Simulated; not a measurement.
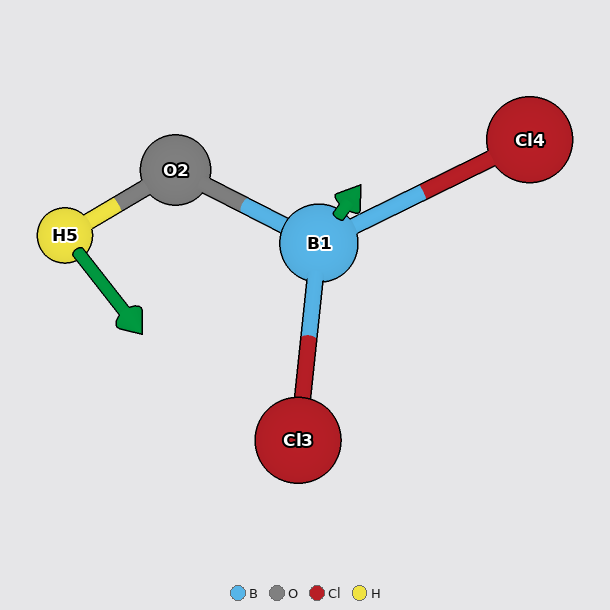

The arrows show one normal mode. Harmonic vibrations computed with RKS PBE0-D4/def2-TZVP at a stationary point of the same level.

> Estimate its harmonic wavenumber.

867 cm⁻¹; it is mode 6 of 9 counted from the lowest.

Time and hardware: the PBE0-D4/def2-TZVP vibrational analysis behind this (5 atoms in its input) needed 25 s on 4 threads of Arm Neoverse V2. The host was shared with other jobs. The program was a development build.
